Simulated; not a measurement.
**Al$_{47}$O$_{72}$: single-point calculation (part 1 of 3)**

System: Al$_{47}$O$_{72}$ (defect cell, 119 atoms in the cell).
Method: DFT, HSE06, PAW, plane waves (unnamed code).

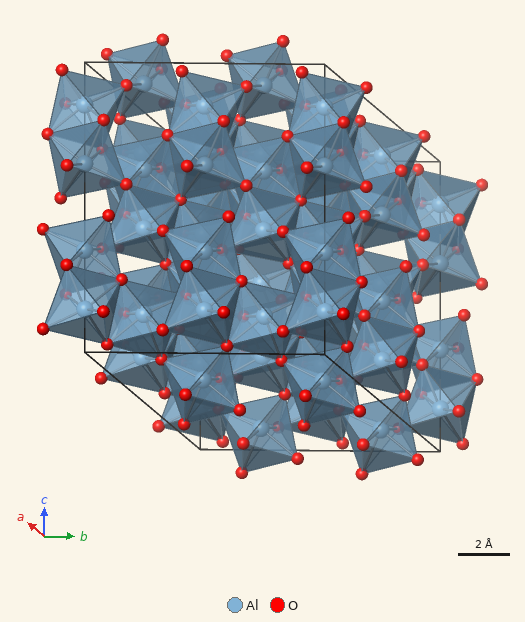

The input geometry (polyhedral view of the cell of the calculation, seen at an oblique angle; polyhedra are completed across the faces of the cell). An atom can appear more than once, as a periodic image.

The input
```yaml
crystal:
  lattice:
    - [9.547862, 0.000000, 0.000000]
    - [-4.773931, 8.268691, 0.000000]
    - [0.000000, 0.000000, 13.013576]
  atoms:
    - { symbol: Al, position: [0.333617, 0.162853, 0.183655] }
    - { symbol: Al, position: [0.329728, 0.666542, 0.183695] }
    - { symbol: Al, position: [0.833270, 0.166647, 0.187046] }
    - { symbol: Al, position: [0.837512, 0.671372, 0.183827] }
    - { symbol: Al, position: [0.167574, 0.334183, 0.019181] }
    - { symbol: Al, position: [0.166623, 0.833325, 0.018362] }
    - { symbol: Al, position: [0.665674, 0.333261, 0.019240] }
    - { symbol: Al, position: [0.666487, 0.832521, 0.019222] }
    - { symbol: Al, position: [0.176915, 0.337146, 0.314110] }
    - { symbol: Al, position: [0.166781, 0.833495, 0.314577] }
    - { symbol: Al, position: [0.663353, 0.339254, 0.314191] }
    - { symbol: Al, position: [0.660153, 0.823030, 0.314286] }
    - { symbol: Al, position: [0.166448, 0.333449, 0.519809] }
    - { symbol: Al, position: [0.166739, 0.833373, 0.518712] }
    - { symbol: Al, position: [0.667093, 0.333627, 0.520265] }
    - { symbol: Al, position: [0.667021, 0.833615, 0.519779] }
    - { symbol: Al, position: [0.999852, 0.000675, 0.351304] }
    - { symbol: Al, position: [0.999405, 0.499303, 0.351392] }
    - { symbol: Al, position: [0.500523, 0.999750, 0.351080] }
    - { symbol: Al, position: [0.999824, 0.001177, 0.148071] }
    - { symbol: Al, position: [0.999228, 0.498811, 0.148312] }
    - { symbol: Al, position: [0.501227, 0.000246, 0.147917] }
    - { symbol: Al, position: [0.499744, 0.499816, 0.157697] }
    - { symbol: Al, position: [0.001049, 0.000739, 0.648800] }
    - { symbol: Al, position: [0.999558, 0.500588, 0.648786] }
    - { symbol: Al, position: [0.499719, 0.999105, 0.648713] }
    - { symbol: Al, position: [0.500028, 0.500167, 0.647141] }
    - { symbol: Al, position: [0.000245, 0.000324, 0.852647] }
    - { symbol: Al, position: [0.999814, 0.500130, 0.852651] }
    - { symbol: Al, position: [0.499985, 0.999823, 0.852577] }
    - { symbol: Al, position: [0.500030, 0.500108, 0.851884] }
    - { symbol: Al, position: [0.334459, 0.166784, 0.685582] }
    - { symbol: Al, position: [0.332291, 0.665707, 0.685542] }
    - { symbol: Al, position: [0.833336, 0.166723, 0.686920] }
    - { symbol: Al, position: [0.833473, 0.667908, 0.685581] }
    - { symbol: Al, position: [0.330795, 0.164790, 0.481058] }
    - { symbol: Al, position: [0.334227, 0.669160, 0.480959] }
    - { symbol: Al, position: [0.833470, 0.166682, 0.483604] }
    - { symbol: Al, position: [0.834993, 0.666224, 0.480924] }
    - { symbol: Al, position: [0.334148, 0.167761, 0.980843] }
    - { symbol: Al, position: [0.333508, 0.666024, 0.980857] }
    - { symbol: Al, position: [0.833330, 0.166771, 0.982020] }
    - { symbol: Al, position: [0.832246, 0.666649, 0.980884] }
    - { symbol: Al, position: [0.166802, 0.333488, 0.814898] }
    - { symbol: Al, position: [0.166734, 0.833497, 0.814743] }
    - { symbol: Al, position: [0.666645, 0.333518, 0.814964] }
    - { symbol: Al, position: [0.666602, 0.833348, 0.814890] }
    - { symbol: O, position: [0.152498, 0.998877, 0.249350] }
    - { symbol: O, position: [0.151986, 0.499367, 0.249613] }
    - { symbol: O, position: [0.652774, 0.998714, 0.250333] }
    - { symbol: O, position: [0.662293, 0.499830, 0.241123], spin: 0.167 }
    - { symbol: O, position: [0.333745, 0.013166, 0.082691] }
    - { symbol: O, position: [0.333244, 0.513508, 0.083155] }
    - { symbol: O, position: [0.832924, 0.013893, 0.083483] }
    - { symbol: O, position: [0.835126, 0.514184, 0.081525] }
    - { symbol: O, position: [0.001313, 0.154252, 0.250361] }
    - { symbol: O, position: [0.001258, 0.653838, 0.249380] }
    - { symbol: O, position: [0.500823, 0.152598, 0.249542] }
    - { symbol: O, position: [0.499353, 0.661039, 0.241964], spin: 0.167 }
    - { symbol: O, position: [0.338729, 0.337921, 0.241799], spin: 0.167 }
    - { symbol: O, position: [0.346303, 0.847529, 0.249223] }
    - { symbol: O, position: [0.846163, 0.347308, 0.250370] }
    - { symbol: O, position: [0.847518, 0.848393, 0.249727] }
    - { symbol: O, position: [0.178875, 0.164647, 0.081226] }
    - { symbol: O, position: [0.179265, 0.666214, 0.082742] }
    - { symbol: O, position: [0.680880, 0.167079, 0.083399] }
    - { symbol: O, position: [0.680276, 0.666969, 0.083364] }
    - { symbol: O, position: [0.180810, 0.013874, 0.583668] }
    - { symbol: O, position: [0.179222, 0.513310, 0.585528] }
    - { symbol: O, position: [0.680752, 0.013722, 0.584192] }
    - { symbol: O, position: [0.680361, 0.514870, 0.582358] }
    - { symbol: O, position: [0.166602, 0.180277, 0.416591] }
    - { symbol: O, position: [0.165386, 0.680490, 0.416970] }
    - { symbol: O, position: [0.666978, 0.178879, 0.416659] }
    - { symbol: O, position: [0.684281, 0.699759, 0.417724], spin: 0.167 }
    - { symbol: O, position: [0.011244, 0.332924, 0.416994] }
    - { symbol: O, position: [0.015325, 0.834784, 0.416994] }
    - { symbol: O, position: [0.515994, 0.315574, 0.417790], spin: 0.167 }
    - { symbol: O, position: [0.513613, 0.833503, 0.416536] }
    - { symbol: O, position: [0.013773, 0.180647, 0.916697] }
    - { symbol: O, position: [0.013277, 0.680620, 0.916652] }
    - { symbol: O, position: [0.513755, 0.180470, 0.916439] }
    - { symbol: O, position: [0.513733, 0.680408, 0.916142] }
    - { symbol: O, position: [0.999668, 0.347164, 0.750720] }
    - { symbol: O, position: [0.000442, 0.847548, 0.750609] }
    - { symbol: O, position: [0.500527, 0.347569, 0.749715] }
    - { symbol: O, position: [0.499833, 0.846529, 0.749808] }
    - { symbol: O, position: [0.486390, 0.319650, 0.083041] }
    - { symbol: O, position: [0.485565, 0.821127, 0.081063] }
    - { symbol: O, position: [0.986275, 0.319278, 0.083460] }
    - { symbol: O, position: [0.986815, 0.820784, 0.082725] }
    - { symbol: O, position: [0.486957, 0.166066, 0.585489] }
    - { symbol: O, position: [0.485414, 0.665713, 0.582211] }
    - { symbol: O, position: [0.986548, 0.167214, 0.584284] }
    - { symbol: O, position: [0.986276, 0.667076, 0.583680] }
    - { symbol: O, position: [0.334542, 0.319792, 0.582138] }
    - { symbol: O, position: [0.333117, 0.819315, 0.583645] }
    - { symbol: O, position: [0.833011, 0.319444, 0.584307] }
    - { symbol: O, position: [0.834260, 0.821078, 0.585544] }
    - { symbol: O, position: [0.300142, 0.484355, 0.417554], spin: 0.167 }
    - { symbol: O, position: [0.319715, 0.984772, 0.416976] }
    - { symbol: O, position: [0.819808, 0.486401, 0.416604] }
    - { symbol: O, position: [0.821124, 0.988568, 0.416699] }
    - { symbol: O, position: [0.319642, 0.333482, 0.916103] }
    - { symbol: O, position: [0.319209, 0.832830, 0.916464] }
    - { symbol: O, position: [0.819474, 0.333451, 0.916807] }
    - { symbol: O, position: [0.819495, 0.833436, 0.916545] }
    - { symbol: O, position: [0.347114, 0.999722, 0.750459] }
    - { symbol: O, position: [0.347056, 0.499644, 0.749641] }
    - { symbol: O, position: [0.847487, 0.000470, 0.750710] }
    - { symbol: O, position: [0.846660, 0.500283, 0.749842] }
    - { symbol: O, position: [0.153620, 0.153480, 0.749831] }
    - { symbol: O, position: [0.152604, 0.653117, 0.750530] }
    - { symbol: O, position: [0.652999, 0.152732, 0.750686] }
    - { symbol: O, position: [0.652640, 0.653167, 0.749717] }
    - { symbol: O, position: [0.166711, 0.486338, 0.916453] }
    - { symbol: O, position: [0.167241, 0.986634, 0.916506] }
    - { symbol: O, position: [0.666583, 0.486351, 0.916232] }
    - { symbol: O, position: [0.666796, 0.986353, 0.916622] }
  symmetry: { detect: false }
kpoints:
  mp_grid: { grid: [1, 1, 1], shift: [0.25, 0.25, 0.25] }
hamiltonian:
  xc: hse06
magnetization:
  spin_polarized: true
scf:
  occupations: { method: fermi_dirac, width: 0.01 }
output:
  forces: true
  eigenvalues: true
  populations: true
  eigenstates: { kpoints: [[0.25, 0.25, 0.25]], e_range: [-6.0, 6.0], localisation: true }
```

Launch command:
```bash
dft run in.yaml --threads 4 --pin off --max-ram 42750MiB --runs-dir r --events-out ev --progress --plain --backend cuda --devices 0, --max-vram 37GiB
```

Log
```
Pseudopotentials: kind: paw
Functional definition: HSE06
  parameter a = 0.25
  parameter omega = 0.11/bohr
  exchange = pbe_x - a*pbe_x_sr(omega) + a*exact_x_sr(omega)
  correlation = pbe_c
Crystal: 119 atoms, lattice volume = 1027.400 Å³
Basis set: ecut = 420 eV, 20023 PW (Γ), exchange–correlation on 128×128×180 points (8 copies of the dense FFT grid, shifted against one another)
Bands: 407, of which v1, the nominal top of the filled ones, is band 287 counted from 1 (286 counted from 0)
Symmetry: 1 space group operations
k-points: 1
Non-local potential: Al, projectors of the file, l = 0: 2, l = 1: 2, l = 2: 1
Non-local potential: O, projectors of the file, l = 0: 2, l = 1: 2, l = 2: 1
PAW form: soft (Blöchl's): semilocal exchange-correlation on the pseudo side does not see the compensation charge
PAW frozen core: Al, regenerated for the run's functional, and the local potential with it (the file was generated under x = pbe(κ = 0.804, μ = 0.2195149727645171), c = pbe(β = 0.06672455060314922))
PAW frozen core: O, regenerated for the run's functional, and the local potential with it (the file was generated under x = pbe(κ = 0.804, μ = 0.2195149727645171), c = pbe(β = 0.06672455060314922))
PAW one-centre angular grid: Al, 110 points (default); XC on 64 Gauss nodes
PAW one-centre angular grid: O, 110 points (default); XC on 96 Gauss nodes
Initial density: superposition of atomic densities (chi_scale 0.1, normalization cell, long waves kept (reshape's long-wave potential 0.25 eV rms))
Starting moments: Σ|m| = 1.002 μB on 6 of 119 sites
Initial wavefunctions: pseudopotential atomic-orbital guess
Functional: x = pbe(κ = 0.804, μ = 0.2195149727645171), c = pbe(β = 0.06672455060314922), warm-up for x = pbe(κ = 0.804, μ = 0.2195149727645171) + 0.25 (exact − pbe) at short range (hse, ω = 0.20786987370883472 Å⁻¹), c = pbe(β = 0.06672455060314922); HSE06 as pw.x's `hse` composes it (authors' and Libxc's form: `xc: wpbeh`)
iter 1 solved again at ethr=2.90e-2 eV; its pass at ethr=1.00e-1 eV (dr2=1.66e2 eV) is discarded
```

Cost: the HSE06 single point behind this (119 atoms in its input) needed 2.6 min (wall time) on one NVIDIA H100 GPU, with 4 threads of AMD EPYC 7R13. The host was shared, so the time is rough. The unnamed code was a development build.
